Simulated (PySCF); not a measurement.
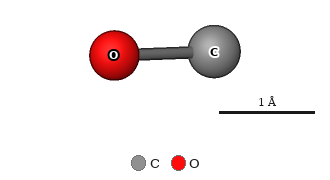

**Figure 1.** The input geometry (ball-and-stick view, seen at a tilt). Bond lengths as drawn: C–O 1.18 Å.

**Run report: CO, single-point calculation**

The run: single-point calculation of CO. Method and program: RHF/cc-pvtz (PySCF 2.14.0).

## Input
```python
from pyscf import gto, scf

mol = gto.M(
    atom='C 0 0 0; O 0 0 1.179',
    basis='cc-pvtz',
    charge=0,
    spin=0,
    verbose=4,
)
mf = scf.RHF(mol)
mf.kernel()
mf.analyze()
print('orbital energies (hartree):', mf.mo_energy[..., max(0, mol.nelec[1]-3):mol.nelec[0]+3].round(4))
```

Machine: 1 CPU thread, shared host.

Command:
```bash
OMP_NUM_THREADS=1 python input.py
```

## What the program printed
```
PySCF version 2.14.0

[INPUT] verbose = 4
[INPUT] num. atoms = 2
[INPUT] num. electrons = 14
[INPUT] charge = 0
[INPUT] spin (= nelec alpha-beta = 2S) = 0
[INPUT] symmetry False subgroup None
[INPUT] Mole.unit = angstrom
[INPUT] Symbol           X                Y                Z      unit          X                Y                Z       unit  Magmom
[INPUT]  1 C      0.000000000000   0.000000000000   0.000000000000 AA    0.000000000000   0.000000000000   0.000000000000 Bohr   0.0
[INPUT]  2 O      0.000000000000   0.000000000000   1.179000000000 AA    0.000000000000   0.000000000000   2.227987100862 Bohr   0.0

nuclear repulsion = 21.5441103682443
number of shells = 18
number of NR pGTOs = 84
number of NR cGTOs = 60
basis = cc-pvtz
ecp = {}

******** <class 'pyscf.scf.hf.RHF'> ********
method = RHF
initial guess = minao
damping factor = 0
level_shift factor = 0
DIIS = <class 'pyscf.scf.diis.CDIIS'>
diis_start_cycle = 1
diis_space = 8
diis_damp = 0
SCF conv_tol = 1e-09
SCF conv_tol_grad = None
SCF max_cycles = 50
direct_scf = True
direct_scf_tol = 1e-13
Set gradient conv threshold to 3.16228e-05
Initial guess from minao.
init E= -112.698803498326
  HOMO = -0.35893981780649  LUMO = 0.0413777618551973  gap/eV = 10.89320
cycle= 1 E= -112.698326845332  delta_E= 0.000477  |g|= 0.562  |ddm|= 1.22
  HOMO = -0.572248714375066  LUMO = 0.0853383717336825  gap/eV = 17.89386
cycle= 2 E= -112.718511119956  delta_E= -0.0202  |g|= 0.536  |ddm|= 0.526
  HOMO = -0.567245301997019  LUMO = 0.106862639338989  gap/eV = 18.34341
cycle= 3 E= -112.76853489913  delta_E= -0.05  |g|= 0.0388  |ddm|= 0.204
  HOMO = -0.555967241851709  LUMO = 0.121644796485131  gap/eV = 18.43876
cycle= 4 E= -112.768921410357  delta_E= -0.000387  |g|= 0.00979  |ddm|= 0.0289
  HOMO = -0.558497341623331  LUMO = 0.120663768825916  gap/eV = 18.48092
cycle= 5 E= -112.768953648885  delta_E= -3.22e-05  |g|= 0.00114  |ddm|= 0.0113
  HOMO = -0.558671906185443  LUMO = 0.120397278023415  gap/eV = 18.47841
cycle= 6 E= -112.768954013582  delta_E= -3.65e-07  |g|= 0.000111  |ddm|= 0.00137
  HOMO = -0.558697134618329  LUMO = 0.120406561540689  gap/eV = 18.47935
cycle= 7 E= -112.768954018316  delta_E= -4.73e-09  |g|= 2.45e-05  |ddm|= 0.000197
  HOMO = -0.558690511405167  LUMO = 0.12041113673692  gap/eV = 18.47930
cycle= 8 E= -112.768954018543  delta_E= -2.27e-10  |g|= 3.59e-06  |ddm|= 5.02e-05
  HOMO = -0.55869018768699  LUMO = 0.120411172198439  gap/eV = 18.47929
```

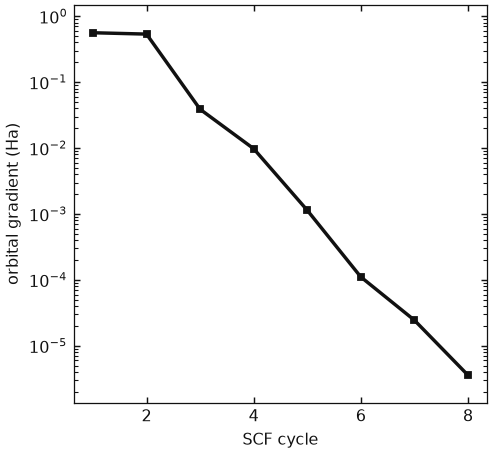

**Figure 2.** Convergence of the self-consistent field: orbital gradient against the SCF cycle. The residual falls at every step.

```
Extra cycle  E= -112.768954018548  delta_E= -4.75e-12  |g|= 1.24e-06  |ddm|= 6.05e-06
converged SCF energy = -112.768954018548
**** SCF Summaries ****
Total Energy =                        -112.768954018547674
Nuclear Repulsion Energy =              21.544110368244276
One-electron Energy =                 -196.369039916357934
Two-electron Energy =                   62.055975529565998
Two-electron Coulomb Energy =           75.329097093010688
DFT Exchange-Correlation Energy =      -13.273121563444690
HOMO-LUMO gap [eV] =                    18.479289250549339
**** MO energy ****
MO #1   energy= -20.6669665448176  occ= 2
MO #2   energy= -11.3818887285867  occ= 2
MO #3   energy= -1.48665462644718  occ= 2
MO #4   energy= -0.799249632136911 occ= 2
MO #5   energy= -0.617547842473224 occ= 2
MO #6   energy= -0.617547842473219 occ= 2
MO #7   energy= -0.55869018768699  occ= 2
MO #8   energy= 0.120411172198439  occ= 0
MO #9   energy= 0.12041117219844   occ= 0
MO #10  energy= 0.276093569655725  occ= 0
MO #11  energy= 0.437014856245808  occ= 0
MO #12  energy= 0.450112840412497  occ= 0
MO #13  energy= 0.450112840412512  occ= 0
MO #14  energy= 0.720979054398414  occ= 0
MO #15  energy= 0.774713691319409  occ= 0
MO #16  energy= 0.81626187787861   occ= 0
MO #17  energy= 0.816261877878617  occ= 0
MO #18  energy= 0.823074773028469  occ= 0
MO #19  energy= 0.823074773028471  occ= 0
MO #20  energy= 1.04273066373149   occ= 0
MO #21  energy= 1.0427306637315    occ= 0
MO #22  energy= 1.34212922220116   occ= 0
MO #23  energy= 1.52982173547513   occ= 0
MO #24  energy= 1.76583862893427   occ= 0
MO #25  energy= 1.76583862893428   occ= 0
MO #26  energy= 2.15438240670975   occ= 0
MO #27  energy= 2.15438240670976   occ= 0
MO #28  energy= 2.2318131115969    occ= 0
MO #29  energy= 2.31004469238917   occ= 0
MO #30  energy= 2.31004469238919   occ= 0
MO #31  energy= 2.71622653563395   occ= 0
MO #32  energy= 2.90913483795658   occ= 0
MO #33  energy= 2.90913483795658   occ= 0
MO #34  energy= 3.09314572624045   occ= 0
MO #35  energy= 3.09314572624045   occ= 0
MO #36  energy= 3.2427655929736    occ= 0
MO #37  energy= 3.24276559297361   occ= 0
MO #38  energy= 3.29153008575078   occ= 0
MO #39  energy= 3.29153008575078   occ= 0
MO #40  energy= 3.45808049383774   occ= 0
MO #41  energy= 3.57456484732181   occ= 0
MO #42  energy= 3.57456484732181   occ= 0
MO #43  energy= 3.67380820903728   occ= 0
MO #44  energy= 4.45573590469791   occ= 0
MO #45  energy= 4.45573590469794   occ= 0
MO #46  energy= 4.73869452454396   occ= 0
MO #47  energy= 5.51859280482286   occ= 0
MO #48  energy= 5.51859280482287   occ= 0
MO #49  energy= 5.8634863107399    occ= 0
MO #50  energy= 5.86348631073991   occ= 0
MO #51  energy= 6.50295867636972   occ= 0
MO #52  energy= 6.58084426093114   occ= 0
MO #53  energy= 6.58084426093115   occ= 0
MO #54  energy= 6.74032259181543   occ= 0
MO #55  energy= 6.74032259181544   occ= 0
MO #56  energy= 7.12599322580593   occ= 0
MO #57  energy= 7.22767351562554   occ= 0
MO #58  energy= 7.22767351562555   occ= 0
MO #59  energy= 7.45161095428829   occ= 0
MO #60  energy= 12.1489543696472   occ= 0
 ** Mulliken pop on meta-lowdin orthogonal AOs  **
 ** Mulliken pop  **
pop of  0 C 1s            1.99999
pop of  0 C 2s            1.61709
pop of  0 C 3s            0.02271
pop of  0 C 4s            0.00015
pop of  0 C 2px           0.47944
pop of  0 C 2py           0.47944
pop of  0 C 2pz           1.08073
pop of  0 C 3px           0.00145
pop of  0 C 3py           0.00145
pop of  0 C 3pz           0.01440
pop of  0 C 4px           0.00001
pop of  0 C 4py           0.00001
pop of  0 C 4pz           0.00081
pop of  0 C 3dxy          0.00000
pop of  0 C 3dyz          0.00668
pop of  0 C 3dz^2         0.00768
pop of  0 C 3dxz          0.00668
pop of  0 C 3dx2-y2       0.00000
pop of  0 C 4dxy          0.00000
pop of  0 C 4dyz          0.00014
pop of  0 C 4dz^2         0.00005
pop of  0 C 4dxz          0.00014
pop of  0 C 4dx2-y2       0.00000
pop of  0 C 4f-3          0.00000
pop of  0 C 4f-2          0.00000
pop of  0 C 4f-1          0.00032
pop of  0 C 4f+0          0.00081
pop of  0 C 4f+1          0.00032
pop of  0 C 4f+2          0.00000
pop of  0 C 4f+3          0.00000
pop of  1 O 1s            2.00000
pop of  1 O 2s            1.66607
pop of  1 O 3s            0.00773
pop of  1 O 4s            0.00074
pop of  1 O 2px           1.50577
pop of  1 O 2py           1.50577
pop of  1 O 2pz           1.56057
pop of  1 O 3px           0.00035
pop of  1 O 3py           0.00035
pop of  1 O 3pz           0.00403
pop of  1 O 4px           0.00039
pop of  1 O 4py           0.00039
pop of  1 O 4pz           0.00035
pop of  1 O 3dxy          0.00000
pop of  1 O 3dyz          0.00503
pop of  1 O 3dz^2         0.01402
pop of  1 O 3dxz          0.00503
pop of  1 O 3dx2-y2       0.00000
pop of  1 O 4dxy          0.00000
pop of  1 O 4dyz          0.00013
pop of  1 O 4dz^2         0.00081
pop of  1 O 4dxz          0.00013
pop of  1 O 4dx2-y2       0.00000
pop of  1 O 4f-3          0.00000
pop of  1 O 4f-2          0.00000
pop of  1 O 4f-1          0.00030
pop of  1 O 4f+0          0.00127
pop of  1 O 4f+1          0.00030
pop of  1 O 4f+2          0.00000
pop of  1 O 4f+3          0.00000
 ** Mulliken atomic charges  **
charge of    0C =      0.27952
charge of    1O =     -0.27952
Dipole moment(X, Y, Z, Debye): -0.00000,  0.00000, -0.49636
orbital energies (hartree): [-0.6175 -0.6175 -0.5587  0.1204  0.1204  0.2761]
```

## Results in brief

```json
{"quantity": "outcome", "value": "converged"}
{"quantity": "SCF energy", "value": "−112.768954 hartree"}
{"quantity": "dipole moment", "value": "0.50 D"}
{"quantity": "wall time", "value": "0.78 s"}
```

Hardware used: one thread of Arm Neoverse V2. The machine was shared with other jobs.
